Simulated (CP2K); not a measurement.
# NEXAFS of nitryl fluoride from linear-response TDDFT, part 2 of 3

Wanted: line positions and strengths at the N K and O K edges of nitryl fluoride.

CP2K 2026.2; core excitations of nitryl fluoride by linear-response TDDFT with core-valence separation.

So far. Step 2 (Geometry): The optimisation converged. Bond lengths (Å): F1–N2 1.528, N2–O3 1.193, N2–O4 1.193. Step 4 (GW2X correction, N K edge): Against PBEh(45%) in aug-cc-pVTZ, the leading line moves by +4.19 eV, to 404.27 eV.

## Step 6: GW2X correction, O K edge

Level of this step: core excitations by linear-response TDDFT with core-valence separation, all-electron GAPW, PBEh(45%), GW2X correction of the core level (CP2K).

Changed: GW2X switched on. The orbitals of the earlier run with this functional and basis are copied in, so most of the SCF is skipped.

The input, run.inp:

```
&GLOBAL
  PROJECT mol
  RUN_TYPE ENERGY
  PRINT_LEVEL LOW
  PREFERRED_DIAG_LIBRARY SCALAPACK
&END GLOBAL
&FORCE_EVAL
  &DFT
    BASIS_SET_FILE_NAME EMSL_BASIS_SETS
    POTENTIAL_FILE_NAME POTENTIAL
    AUTO_BASIS RI_XAS MEDIUM
    CHARGE 0
    &MGRID
      CUTOFF 300
      REL_CUTOFF 50
      NGRIDS 5
    &END MGRID
    &QS
      METHOD GAPW
    &END QS
    &POISSON
      PERIODIC NONE
      PSOLVER WAVELET
    &END POISSON
    &SCF
      SCF_GUESS RESTART
      EPS_SCF 1.0E-07
      MAX_SCF 60
    &END SCF
    &XC
      &XC_FUNCTIONAL
        &HYB_GGA_XC_PBEH
          _BETA 0.45
        &END HYB_GGA_XC_PBEH
      &END XC_FUNCTIONAL
      &HF
        FRACTION 0.45
        &MEMORY
          MAX_MEMORY 3600
        &END MEMORY
      &END HF
    &END XC
    &XAS_TDP
      &DONOR_STATES
        DEFINE_EXCITED BY_INDEX
        ATOM_LIST 3 4
        STATE_TYPES 1s 1s
        N_SEARCH 4
        LOCALIZE
      &END DONOR_STATES
      TAMM_DANCOFF T
      N_EXCITED 30
      GRID O 150 200
      &KERNEL
        RI_REGION 3
        &XC_FUNCTIONAL
          &HYB_GGA_XC_PBEH
            _BETA 0.45
          &END HYB_GGA_XC_PBEH
        &END XC_FUNCTIONAL
        &EXACT_EXCHANGE
          FRACTION 0.45
        &END EXACT_EXCHANGE
      &END KERNEL
      &GW2X
      &END GW2X
    &END XAS_TDP
    &LOCALIZE
    &END LOCALIZE
  &END DFT
  &SUBSYS
    &CELL
      ABC 11 11 11
      PERIODIC NONE
    &END CELL
    &TOPOLOGY
      &CENTER_COORDINATES
      &END CENTER_COORDINATES
    &END TOPOLOGY
    &COORD
      F    -1.115324   -0.778585    0.127155
      N     0.133030    0.091139   -0.014443
      O    -0.143784    1.251983   -0.010987
      O     1.126078   -0.564537   -0.101725
    &END COORD
    &KIND F
      BASIS_SET aug-cc-pVTZ
      POTENTIAL ALL
    &END KIND
    &KIND N
      BASIS_SET aug-cc-pVTZ
      POTENTIAL ALL
    &END KIND
    &KIND O
      BASIS_SET aug-cc-pVTZ
      POTENTIAL ALL
    &END KIND
  &END SUBSYS
&END FORCE_EVAL
```

The run is started by

```console
> OMP_NUM_THREADS=2 cp2k.psmp -i run.inp -o run.out
```

Numbers of over 12 decimals in the logs are rounded to 6 here.

The program printed:

```text
 [... SCF ...]
 Total energy:                                              -304.677736
 [...]
  # Start of calculations for donor state of type 1s for atom   3 of kind O
    The following localized MO(s) have been associated with the donor state(s)
    based on the overlap with the components of a minimal STO basis:
                                             Spin   MO index     overlap(sum)
                                                1          3          0.99972
[...]
4                        0.000274
      Final GW2X shift for this donor MO (eV):   2.952271
    Calculations done:
    First singlet XAS excitation energy (eV):                530.643064
    Ionization potentials for XPS (GW2X):                    539.432453
  !===========================================================================!
  !     End of TDDFPT driven X-rays absorption spectroscopy calculations      !
  !===========================================================================!
 ENERGY| Total FORCE_EVAL ( QS ) energy [hartree]           -303.502548
```

Wall time 27 s (2 threads of AMD EPYC 9R14 (Zen 4), shared host); peak memory 2.1 GiB; 45 s of CPU time.

The closing ENERGY line (-303.503 Ha) differs from the SCF total energy (-304.678 Ha); it is printed after the GW2X step and isn't used here.

Against PBEh(45%) in aug-cc-pVTZ, the leading lines move by +2.95 eV (O3, to 530.62) and +2.95 eV (O4, to 530.64).

| atom | GW2X shift (eV) | core ionisation energy (eV) | leading line (eV) | term value (eV) |
| --- | --- | --- | --- | --- |
| O3 | 2.96 | 539.42 | 530.62 | 8.80 |
| O4 | 2.95 | 539.43 | 530.64 | 8.79 |

## Step 7: Another functional, N K edge

Changed: functional from PBEh(45%) to PBE0.

The input, run.inp:

```
&GLOBAL
  PROJECT mol
  RUN_TYPE ENERGY
  PRINT_LEVEL LOW
  PREFERRED_DIAG_LIBRARY SCALAPACK
&END GLOBAL
&FORCE_EVAL
  &DFT
    BASIS_SET_FILE_NAME EMSL_BASIS_SETS
    POTENTIAL_FILE_NAME POTENTIAL
    AUTO_BASIS RI_XAS MEDIUM
    CHARGE 0
    &MGRID
      CUTOFF 300
      REL_CUTOFF 50
      NGRIDS 5
    &END MGRID
    &QS
      METHOD GAPW
    &END QS
    &POISSON
      PERIODIC NONE
      PSOLVER WAVELET
    &END POISSON
    &SCF
      SCF_GUESS ATOMIC
      EPS_SCF 1.0E-07
      MAX_SCF 60
    &END SCF
    &XC
      &XC_FUNCTIONAL
        &HYB_GGA_XC_PBEH
        &END HYB_GGA_XC_PBEH
      &END XC_FUNCTIONAL
      &HF
        FRACTION 0.25
        &MEMORY
          MAX_MEMORY 3600
        &END MEMORY
      &END HF
    &END XC
    &XAS_TDP
      &DONOR_STATES
        DEFINE_EXCITED BY_INDEX
        ATOM_LIST 2
        STATE_TYPES 1s
        N_SEARCH 4
        LOCALIZE
      &END DONOR_STATES
      TAMM_DANCOFF T
      N_EXCITED 30
      GRID N 150 200
      &KERNEL
        RI_REGION 3
        &XC_FUNCTIONAL
          &HYB_GGA_XC_PBEH
          &END HYB_GGA_XC_PBEH
        &END XC_FUNCTIONAL
        &EXACT_EXCHANGE
          FRACTION 0.25
        &END EXACT_EXCHANGE
      &END KERNEL
    &END XAS_TDP
    &LOCALIZE
    &END LOCALIZE
  &END DFT
  &SUBSYS
    &CELL
      ABC 11 11 11
      PERIODIC NONE
    &END CELL
    &TOPOLOGY
      &CENTER_COORDINATES
      &END CENTER_COORDINATES
    &END TOPOLOGY
    &COORD
      F    -1.115324   -0.778585    0.127155
      N     0.133030    0.091139   -0.014443
      O    -0.143784    1.251983   -0.010987
      O     1.126078   -0.564537   -0.101725
    &END COORD
    &KIND F
      BASIS_SET aug-cc-pVTZ
      POTENTIAL ALL
    &END KIND
    &KIND N
      BASIS_SET aug-cc-pVTZ
      POTENTIAL ALL
    &END KIND
    &KIND O
      BASIS_SET aug-cc-pVTZ
      POTENTIAL ALL
    &END KIND
  &END SUBSYS
&END FORCE_EVAL
```

The program printed:

```text
 [... SCF ...]
 Total energy:                                              -304.705881
 [...]
  # Start of calculations for donor state of type 1s for atom   2 of kind N
    The following localized MO(s) have been associated with the donor state(s)
    based on the overlap with the components of a minimal STO basis:
                                             Spin   MO index     overlap(sum)
                                                1          4          1.00216
    The next best overlap for spin 1 is 0.00000 for MO with index    1
    Mulliken population analysis retricted to the associated MO(s) yields:
                                                  Spin  MO index     charge
                                                     1         4      1.003
    Calculations done:
    First singlet XAS excitation energy (eV):                393.970479
  !===========================================================================!
  !     End of TDDFPT driven X-rays absorption spectroscopy calculations      !
  !===========================================================================!
 ENERGY| Total FORCE_EVAL ( QS ) energy [hartree]           -304.705881
```

Wall time 46 s (2 threads); peak memory 1.9 GiB; 78 s of CPU time.

Against PBEh(45%) in aug-cc-pVTZ, the leading line moves by -6.11 eV, to 393.97 eV; the strength of N2's goes from 0.0764 to 0.0653. The next line of N2 over the strength cut lies 1.39 eV higher, against 1.46.

## Step 8: Another functional, O K edge

Changed: functional from PBEh(45%) to PBE.

The input, run.inp:

```
&GLOBAL
  PROJECT mol
  RUN_TYPE ENERGY
  PRINT_LEVEL LOW
  PREFERRED_DIAG_LIBRARY SCALAPACK
&END GLOBAL
&FORCE_EVAL
  &DFT
    BASIS_SET_FILE_NAME EMSL_BASIS_SETS
    POTENTIAL_FILE_NAME POTENTIAL
    AUTO_BASIS RI_XAS MEDIUM
    CHARGE 0
    &MGRID
      CUTOFF 300
      REL_CUTOFF 50
      NGRIDS 5
    &END MGRID
    &QS
      METHOD GAPW
    &END QS
    &POISSON
      PERIODIC NONE
      PSOLVER WAVELET
    &END POISSON
    &SCF
      SCF_GUESS ATOMIC
      EPS_SCF 1.0E-07
      MAX_SCF 60
    &END SCF
    &XC
      &XC_FUNCTIONAL
        &PBE
        &END PBE
      &END XC_FUNCTIONAL
    &END XC
    &XAS_TDP
      &DONOR_STATES
        DEFINE_EXCITED BY_INDEX
        ATOM_LIST 3 4
        STATE_TYPES 1s 1s
        N_SEARCH 4
        LOCALIZE
      &END DONOR_STATES
      TAMM_DANCOFF T
      N_EXCITED 30
      GRID O 150 200
      &KERNEL
        RI_REGION 3
        &XC_FUNCTIONAL
          &PBE
          &END PBE
        &END XC_FUNCTIONAL
      &END KERNEL
    &END XAS_TDP
    &LOCALIZE
    &END LOCALIZE
  &END DFT
  &SUBSYS
    &CELL
      ABC 11 11 11
      PERIODIC NONE
    &END CELL
    &TOPOLOGY
      &CENTER_COORDINATES
      &END CENTER_COORDINATES
    &END TOPOLOGY
    &COORD
      F    -1.115324   -0.778585    0.127155
      N     0.133030    0.091139   -0.014443
      O    -0.143784    1.251983   -0.010987
      O     1.126078   -0.564537   -0.101725
    &END COORD
    &KIND F
      BASIS_SET aug-cc-pVTZ
      POTENTIAL ALL
    &END KIND
    &KIND N
      BASIS_SET aug-cc-pVTZ
      POTENTIAL ALL
    &END KIND
    &KIND O
      BASIS_SET aug-cc-pVTZ
      POTENTIAL ALL
    &END KIND
  &END SUBSYS
&END FORCE_EVAL
```

The program printed:

```text
[banner, memory and clock lines left out]
 [... set-up lines ...]
 [... banner ...]
 TOTAL NUMBERS AND MAXIMUM NUMBERS
  Total number of            - Atomic kinds:                                   3
                             - Atoms:                                          4
                             - Shell sets:                                    52
                             - Shells:                                        56
                             - Primitive Cartesian functions:                 88
                             - Cartesian basis functions:                    220
                             - Spherical basis functions:                    184
  Maximum angular momentum of the orbital basis functions:                     3
 SCF PARAMETERS         Density guess:                                    ATOMIC
                        max_scf:                                              60
                        max_scf_history:                                       0
                        max_diis:                                              4
                        eps_scf:                                        1.00E-07
                        eps_scf_history:                                0.00E+00
                        eps_diis:                                       1.00E-01
                        eps_eigval:                                     1.00E-05
                        level_shift [a.u.]:                             0.000000
                        Mixing method:                           DIRECT_P_MIXING
                        No outer SCF
 Extrapolation method: initial_guess
 Number of electrons:                                                         32
 Number of occupied orbitals:                                                 16
 Number of molecular orbitals:                                                16
 Number of orbital functions:                                                184
 Number of independent orbital functions:                                    184
 SCF WAVEFUNCTION OPTIMIZATION
  Step     Update method      Time    Convergence         Total energy    Change
     1 P_Mix/Diag. 0.40E+00    1.3     0.24523646      -305.4847595539 -3.05E+02
     2 P_Mix/Diag. 0.40E+00    0.9     0.11905423      -305.1830939636  3.02E-01
     3 P_Mix/Diag. 0.40E+00    0.9     0.08162955      -305.0079348705  1.75E-01
     4 DIIS/Diag.  0.46E-01    0.9     0.04211986      -304.9041418303  1.04E-01
     5 DIIS/Diag.  0.22E-01    0.9     0.05201353      -304.7490680956  1.55E-01
     6 P_Mix/Diag. 0.40E+00    0.9     0.20259950      -304.6201627945  1.29E-01
[...]
59 P_Mix/Diag. 0.40E+00    0.9     0.15032797      -304.6532419572  2.07E-06
    60 P_Mix/Diag. 0.40E+00    0.9     0.15032802      -304.6532439883 -2.03E-06
  Leaving inner SCF loop after reaching    60 steps.
  Electronic density on regular grids:        -23.6219038852        8.3780961148
  Core density on regular grids:               32.0000000000        0.0000000000
  Hard and soft densities (Lebedev):          -95.3423668408      -86.9642718420
  Total Rho_soft + Rho1_hard - Rho1_soft      -31.9999988840
  Total charge density (r-space):               0.0000011160
  Total Rho_soft + Rho0_soft (g-space):         0.0000007876
  Overlap energy of the core charge distribution:               1.56919e-07
  Self energy of the core charge distribution:               -298.183207
  Core Hamiltonian energy:                                    -24.991904
  Hartree energy:                                              50.185516
  Exchange-correlation energy:                                -13.565235
  GAPW| Exc from hard and soft atomic rho1:                   -20.491443
  GAPW| local Eh = 1 center integrals:                          2.393029
  Total energy:                                              -304.653244
 *******************************************************************************
 *   ___                                                                       *
 *  /   \                                                                      *
 * [ABORT]                                                                     *
 *  \___/     SCF run NOT converged. To continue the calculation regardless,   *
 *    |             please set the keyword IGNORE_CONVERGENCE_FAILURE.         *
 *  O/|                                                                        *
 * /| |                                                                        *
 * / \                                                            qs_scf.F:702 *
 *******************************************************************************
```

Wall time 56 s (2 threads); peak memory 0.83 GiB.

No converged result was reached; the numbers in the log don't describe the system.

## Step 9: Another basis, N K edge

Changed: basis from aug-cc-pVTZ to 6-31G*.

The input, run.inp:

```
&GLOBAL
  PROJECT mol
  RUN_TYPE ENERGY
  PRINT_LEVEL LOW
  PREFERRED_DIAG_LIBRARY SCALAPACK
&END GLOBAL
&FORCE_EVAL
  &DFT
    BASIS_SET_FILE_NAME EMSL_BASIS_SETS
    POTENTIAL_FILE_NAME POTENTIAL
    AUTO_BASIS RI_XAS MEDIUM
    CHARGE 0
    &MGRID
      CUTOFF 300
      REL_CUTOFF 50
      NGRIDS 5
    &END MGRID
    &QS
      METHOD GAPW
    &END QS
    &POISSON
      PERIODIC NONE
      PSOLVER WAVELET
    &END POISSON
    &SCF
      SCF_GUESS ATOMIC
      EPS_SCF 1.0E-07
      MAX_SCF 60
    &END SCF
    &XC
      &XC_FUNCTIONAL
        &HYB_GGA_XC_PBEH
          _BETA 0.45
        &END HYB_GGA_XC_PBEH
      &END XC_FUNCTIONAL
      &HF
        FRACTION 0.45
        &MEMORY
          MAX_MEMORY 3600
        &END MEMORY
      &END HF
    &END XC
    &XAS_TDP
      &DONOR_STATES
        DEFINE_EXCITED BY_INDEX
        ATOM_LIST 2
        STATE_TYPES 1s
        N_SEARCH 4
        LOCALIZE
      &END DONOR_STATES
      TAMM_DANCOFF T
      N_EXCITED 30
      GRID N 150 200
      &KERNEL
        RI_REGION 3
        &XC_FUNCTIONAL
          &HYB_GGA_XC_PBEH
            _BETA 0.45
          &END HYB_GGA_XC_PBEH
        &END XC_FUNCTIONAL
        &EXACT_EXCHANGE
          FRACTION 0.45
        &END EXACT_EXCHANGE
      &END KERNEL
    &END XAS_TDP
    &LOCALIZE
    &END LOCALIZE
  &END DFT
  &SUBSYS
    &CELL
      ABC 11 11 11
      PERIODIC NONE
    &END CELL
    &TOPOLOGY
      &CENTER_COORDINATES
      &END CENTER_COORDINATES
    &END TOPOLOGY
    &COORD
      F    -1.115324   -0.778585    0.127155
      N     0.133030    0.091139   -0.014443
      O    -0.143784    1.251983   -0.010987
      O     1.126078   -0.564537   -0.101725
    &END COORD
    &KIND F
      BASIS_SET 6-31G*
      POTENTIAL ALL
    &END KIND
    &KIND N
      BASIS_SET 6-31G*
      POTENTIAL ALL
    &END KIND
    &KIND O
      BASIS_SET 6-31G*
      POTENTIAL ALL
    &END KIND
  &END SUBSYS
&END FORCE_EVAL
```

The program printed:

```text
 [... SCF ...]
 Total energy:                                              -304.548158
 [...]
  # Start of calculations for donor state of type 1s for atom   2 of kind N
    The following localized MO(s) have been associated with the donor state(s)
    based on the overlap with the components of a minimal STO basis:
                                             Spin   MO index     overlap(sum)
                                                1          4          1.00074
    The next best overlap for spin 1 is 0.00000 for MO with index    1
    Mulliken population analysis retricted to the associated MO(s) yields:
                                                  Spin  MO index     charge
                                                     1         4      1.001
    Calculations done:
    First singlet XAS excitation energy (eV):                400.466064
  !===========================================================================!
  !     End of TDDFPT driven X-rays absorption spectroscopy calculations      !
  !===========================================================================!
 ENERGY| Total FORCE_EVAL ( QS ) energy [hartree]           -304.548158
```

It took 20 s on 2 threads; peak memory 0.98 GiB.

Against PBEh(45%) in aug-cc-pVTZ, the leading line moves by +0.39 eV, to 400.47 eV; the strength of N2's goes from 0.0764 to 0.0727. The next line of N2 over the strength cut lies 1.54 eV higher, against 1.46.

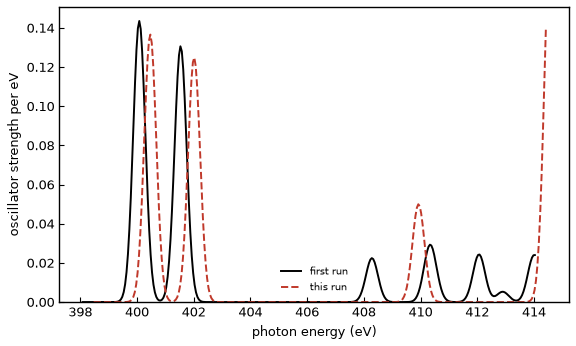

This run beside the first.

## Step 10: Another basis, O K edge

Changed: basis from aug-cc-pVTZ to pc-1.

The input, run.inp:

```
&GLOBAL
  PROJECT mol
  RUN_TYPE ENERGY
  PRINT_LEVEL LOW
  PREFERRED_DIAG_LIBRARY SCALAPACK
&END GLOBAL
&FORCE_EVAL
  &DFT
    BASIS_SET_FILE_NAME EMSL_BASIS_SETS
    POTENTIAL_FILE_NAME POTENTIAL
    AUTO_BASIS RI_XAS MEDIUM
    CHARGE 0
    &MGRID
      CUTOFF 300
      REL_CUTOFF 50
      NGRIDS 5
    &END MGRID
    &QS
      METHOD GAPW
    &END QS
    &POISSON
      PERIODIC NONE
      PSOLVER WAVELET
    &END POISSON
    &SCF
      SCF_GUESS ATOMIC
      EPS_SCF 1.0E-07
      MAX_SCF 60
    &END SCF
    &XC
      &XC_FUNCTIONAL
        &HYB_GGA_XC_PBEH
          _BETA 0.45
        &END HYB_GGA_XC_PBEH
      &END XC_FUNCTIONAL
      &HF
        FRACTION 0.45
        &MEMORY
          MAX_MEMORY 3600
        &END MEMORY
      &END HF
    &END XC
    &XAS_TDP
      &DONOR_STATES
        DEFINE_EXCITED BY_INDEX
        ATOM_LIST 3 4
        STATE_TYPES 1s 1s
        N_SEARCH 4
        LOCALIZE
      &END DONOR_STATES
      TAMM_DANCOFF T
      N_EXCITED 30
      GRID O 150 200
      &KERNEL
        RI_REGION 3
        &XC_FUNCTIONAL
          &HYB_GGA_XC_PBEH
            _BETA 0.45
          &END HYB_GGA_XC_PBEH
        &END XC_FUNCTIONAL
        &EXACT_EXCHANGE
          FRACTION 0.45
        &END EXACT_EXCHANGE
      &END KERNEL
    &END XAS_TDP
    &LOCALIZE
    &END LOCALIZE
  &END DFT
  &SUBSYS
    &CELL
      ABC 11 11 11
      PERIODIC NONE
    &END CELL
    &TOPOLOGY
      &CENTER_COORDINATES
      &END CENTER_COORDINATES
    &END TOPOLOGY
    &COORD
      F    -1.115324   -0.778585    0.127155
      N     0.133030    0.091139   -0.014443
      O    -0.143784    1.251983   -0.010987
      O     1.126078   -0.564537   -0.101725
    &END COORD
    &KIND F
      BASIS_SET pc-1
      POTENTIAL ALL
    &END KIND
    &KIND N
      BASIS_SET pc-1
      POTENTIAL ALL
    &END KIND
    &KIND O
      BASIS_SET pc-1
      POTENTIAL ALL
    &END KIND
  &END SUBSYS
&END FORCE_EVAL
```

The program printed:

```text
 [... SCF ...]
 Total energy:                                              -304.482069
 [...]
  # Start of calculations for donor state of type 1s for atom   3 of kind O
    The following localized MO(s) have been associated with the donor state(s)
    based on the overlap with the components of a minimal STO basis:
                                             Spin   MO index     overlap(sum)
                                                1          3          0.99825
[...]
Mulliken population analysis retricted to the associated MO(s) yields:
                                                  Spin  MO index     charge
                                                     1         2      0.999
    Calculations done:
    First singlet XAS excitation energy (eV):                527.207075
  !===========================================================================!
  !     End of TDDFPT driven X-rays absorption spectroscopy calculations      !
  !===========================================================================!
 ENERGY| Total FORCE_EVAL ( QS ) energy [hartree]           -304.482069
```

The job ended after 24 s (2 threads; peak memory 0.99 GiB; 37 s of CPU time).

[end of part 2 of 3]

[Banner, clock and machine lines of the logs are left out without a mark of their own.]

[Logs are printed without paths, hosts, clocks, repeated set-up lines and the standing remarks that a program may print on its own settings, such as how far it seeks lower states.]

[Hosts, paths, dates, database ids (printed as entryN), source tags and the programs' standing remarks are cut or masked in the printed files.]
